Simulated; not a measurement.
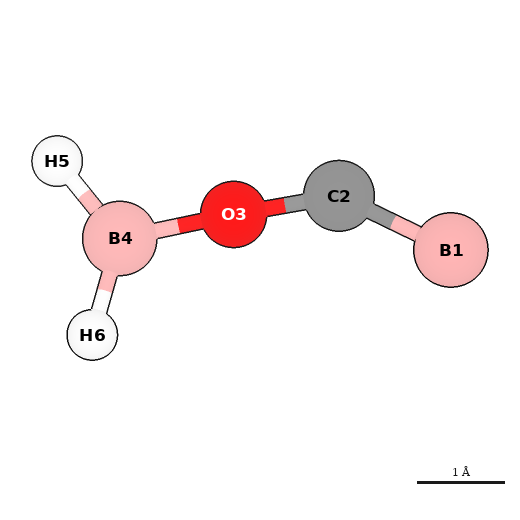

The view is orthographic, and the bar gives the scale. Computed geometry: PBE0-D4/def2-TZVP optimisation. No frequency run is at hand to confirm it as a minimum.

Give an XYZ file in the frame of the picture: x to the right, y up, z towards the viewer, origin at the mean of the atomic positions.

```xyz
6
CH2B2O
B    2.72  -0.20   0.29
C    1.43   0.42   0.01
O    0.21   0.21  -0.04
B   -1.11  -0.07  -0.08
H   -1.83   0.83  -0.38
H   -1.42  -1.18   0.19
```

Timing: the PBE0-D4/def2-TZVP run behind this (6 atoms in its input) took 18 s of wall time on 2 threads of Intel Xeon Platinum 8259CL. The host was shared, so the time is rough. The program was a development build.
